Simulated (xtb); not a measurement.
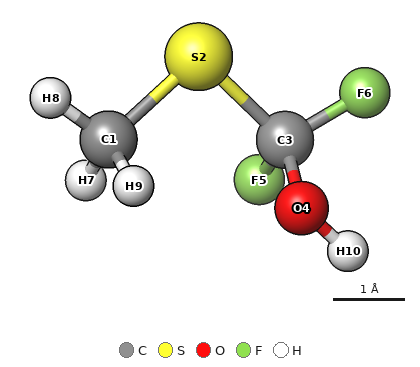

Figure 1. The structure as given in the input (ball-and-stick view, seen at a tilt; atoms are numbered from 1 in the order of the input). Bond lengths as drawn: C–F 1.35 to 1.37 Å, C–H 1.09 Å, C–O 1.34 Å, C–S 1.80 to 1.81 Å and H–O 0.97 Å.

# C2H4F2OS: frequency calculation (part 1 of 2)

The run: frequency calculation of C2H4F2OS. Method and program: GFN1-xTB (xtb 6.7.1).

The geometry was optimised with GFN1-xTB.

What the program printed
```
* xtb version 6.7.1
   ID    Z sym.   atoms
    1    6 c      1, 3
    2   16 s      2
    3    8 o      4
    4    9 f      5, 6
    5    1 h      7-10

           -------------------------------------------------
          |                Calculation Setup                |
           -------------------------------------------------

          program call               : xtb coord -c 0 --gfn 1 --hess --input xcontrol
          coordinate file            : coord
          omp threads                :                     1

           -------------------------------------------------
          |                 G F N 1 - x T B                 |
           -------------------------------------------------

      * Hamiltonian:
        H0-scaling (s, p, d)           1.850000    2.250000    2.000000
        zeta-weighting                 0.000000
      * Dispersion:
        s8                             2.400000
        a1                             0.630000
        a2                             5.000000
        s9                             0.000000
      * Repulsion:
        kExp                           1.500000
        rExp                           1.000000
      * Coulomb:
        alpha                          2.000000
        third order                    atomic
        anisotropic                    false
      * Halogen bond correction:
        rad-scale                      1.300000
        damping                        0.440000

          ...................................................
          :                      SETUP                      :
          :.................................................:
          :  # basis functions                  38          :
          :  # atomic orbitals                  37          :
          :  # shells                           21          :
          :  # electrons                        38          :
          :  # halogen bonds                     0          :
          :  max. iterations                   250          :
          :  Hamiltonian                  GFN1-xTB          :
          :  restarted?                      false          :
          :  GBSA solvation                  false          :
          :  PC potential                    false          :
          :  electronic temp.          300.0000000     K    :
          :  accuracy                    1.0000000          :
          :  -> integral cutoff          0.2500000E+02      :
          :  -> integral neglect         0.1000000E-07      :
          :  -> SCF convergence          0.1000000E-05 Eh   :
          :  -> wf. convergence          0.2000000E-04 e    :
          :  Broyden damping             0.4000000          :
          :  net charge                          0          :
          :  unpaired electrons                  0          :
          ...................................................

 iter      E             dE          RMSdq      gap      omega  full diag
   1    -25.0406711 -0.250407E+02  0.670E+00    5.87       0.0  T
   2    -25.1755557 -0.134885E+00  0.398E+00    5.53       1.0  T
   3    -25.1828365 -0.728081E-02  0.200E+00    5.76       1.0  T
   4    -25.1887448 -0.590832E-02  0.207E-01    5.65       1.0  T
   5    -25.1890110 -0.266216E-03  0.391E-02    5.67       1.0  T
   6    -25.1890232 -0.121592E-04  0.605E-03    5.67       5.2  T
   7    -25.1890234 -0.208605E-06  0.755E-04    5.67      41.9  T
   8    -25.1890234 -0.399175E-08  0.266E-04    5.67     119.0  T
   9    -25.1890234 -0.834124E-09  0.271E-05    5.67    1165.9  T
  10    -25.1890234 -0.117240E-12  0.114E-05    5.67    2769.1  T

   *** convergence criteria satisfied after 10 iterations ***

         #    Occupation            Energy/Eh            Energy/eV
      -------------------------------------------------------------
         1        2.0000           -0.8973905             -24.4192
       ...           ...                  ...                  ...
        13        2.0000           -0.5478126             -14.9067
        14        2.0000           -0.5460512             -14.8588
        15        2.0000           -0.5429179             -14.7735
        16        2.0000           -0.5406289             -14.7113
        17        2.0000           -0.5157034             -14.0330
        18        2.0000           -0.4950186             -13.4701
        19        2.0000           -0.4274699             -11.6320 (HOMO)
        20                         -0.2190826              -5.9615 (LUMO)
        21                         -0.1809741              -4.9246
        22                         -0.1354988              -3.6871
        23                         -0.1206988              -3.2844
        24                         -0.0891874              -2.4269
       ...                                ...                  ...
        37                          0.4299128              11.6985
      -------------------------------------------------------------
                  HL-Gap            0.2083873 Eh            5.6705 eV
             Fermi-level           -0.3232762 Eh           -8.7968 eV

 SCC (total)                   0 d,  0 h,  0 min,  0.023 sec
 SCC setup                      ...        0 min,  0.000 sec (  0.806%)
 Dispersion                     ...        0 min,  0.000 sec (  0.309%)
 classical contributions        ...        0 min,  0.000 sec (  0.142%)
 integral evaluation            ...        0 min,  0.005 sec ( 23.504%)
 iterations                     ...        0 min,  0.007 sec ( 29.198%)
 molecular gradient             ...        0 min,  0.010 sec ( 44.385%)
 printout                       ...        0 min,  0.000 sec (  1.503%)

         :::::::::::::::::::::::::::::::::::::::::::::::::::::
         ::                     SUMMARY                     ::
         :::::::::::::::::::::::::::::::::::::::::::::::::::::
         :: total energy             -25.080079161412 Eh    ::
         :: gradient norm              0.000032228878 Eh/a0 ::
         :: HOMO-LUMO gap              5.670506882931 eV    ::
         ::.................................................::
         :: SCC energy               -25.189023380860 Eh    ::
         :: -> electrostatic           0.084536368906 Eh    ::
         :: repulsion energy           0.112043434941 Eh    ::
         :: dispersion energy         -0.003099215493 Eh    ::
         :: halogen bond corr.         0.000000000000 Eh    ::
         :: add. restraining           0.000000000000 Eh    ::
         :: total charge              -0.000000000000 e     ::
         :::::::::::::::::::::::::::::::::::::::::::::::::::::

           -------------------------------------------------
          |                Numerical Hessian                |
           -------------------------------------------------
step length          :   0.00500
SCC accuracy         :   0.00500
Hessian scale factor :   1.00000
frozen atoms in %    :   0.00000    0
RMS gradient         :   0.00003
estimated CPU  time      0.02 min

writing file <hessian>.

 projected vibrational frequencies (cm⁻¹)
eigval :       -0.00    -0.00    -0.00    -0.00     0.00     0.00
eigval :       34.49   115.75   181.93   277.04   304.26   326.49
eigval :      442.39   507.62   551.70   704.23   776.27   940.86
eigval :      967.47   979.03  1021.21  1167.99  1226.27  1322.28
eigval :     1444.27  1452.08  3048.53  3093.96  3111.13  3579.82
           -------------------------------------------------
          |                Property Printout                |
           -------------------------------------------------

    * Orbital Energies and Occupations

         #    Occupation            Energy/Eh            Energy/eV
      -------------------------------------------------------------
         1        2.0000           -0.8973904             -24.4192
       ...           ...                  ...                  ...
         7        2.0000           -0.6506607             -17.7054
         8        2.0000           -0.6372184             -17.3396
         9        2.0000           -0.6338023             -17.2466
        10        2.0000           -0.5881106             -16.0033
        11        2.0000           -0.5656155             -15.3912
        12        2.0000           -0.5495189             -14.9532
        13        2.0000           -0.5478126             -14.9067
        14        2.0000           -0.5460512             -14.8588
        15        2.0000           -0.5429179             -14.7735
        16        2.0000           -0.5406288             -14.7113
        17        2.0000           -0.5157034             -14.0330
        18        2.0000           -0.4950186             -13.4701
        19        2.0000           -0.4274698             -11.6320 (HOMO)
        20                         -0.2190826              -5.9615 (LUMO)
        21                         -0.1809741              -4.9246
        22                         -0.1354988              -3.6871
        23                         -0.1206988              -3.2844
        24                         -0.0891874              -2.4269
        25                         -0.0804116              -2.1881
        26                         -0.0744330              -2.0254
        27                         -0.0678556              -1.8464
        28                         -0.0511768              -1.3926
        29                          0.0169064               0.4600
        30                          0.0519718               1.4142
       ...                                ...                  ...
        37                          0.4299128              11.6985
      -------------------------------------------------------------
                  HL-Gap            0.2083873 Eh            5.6705 eV
             Fermi-level           -0.3232762 Eh           -8.7968 eV

  Mulliken/CM5 charges         n(s)   n(p)   n(d)
     1c    -0.00943 -0.14163   1.010  2.999  0.000
     2s    -0.09590 -0.12994   1.925  4.175 -0.004
     3c     0.67022  0.73618   0.990  2.340  0.000
     4o    -0.52863 -0.72792   1.675  4.854  0.000
     5f    -0.28414 -0.30349   1.831  5.453  0.000
     6f    -0.26824 -0.28723   1.824  5.445  0.000
     7h     0.04264  0.09695   0.957  0.000  0.000
     8h     0.04561  0.09925   0.954  0.000  0.000
     9h     0.04542  0.10157   0.955  0.000  0.000
    10h     0.38247  0.55626   0.618  0.000  0.000

Wiberg/Mayer (AO) data.
largest (>0.10) Wiberg bond orders for each atom

 ---------------------------------------------------------------------------
     #   Z sym  total        # sym  WBO       # sym  WBO       # sym  WBO
```

Timing: the xtb run behind this (10 atoms in its input) needed 1.4 s (wall time) on one thread of Intel Xeon at 2.5 GHz (Skylake/Cascade Lake). The command was `xtb coord -c 0 --gfn 1 --hess --input xcontrol > coord.out 2> xtb.err`. The host was shared with other jobs.
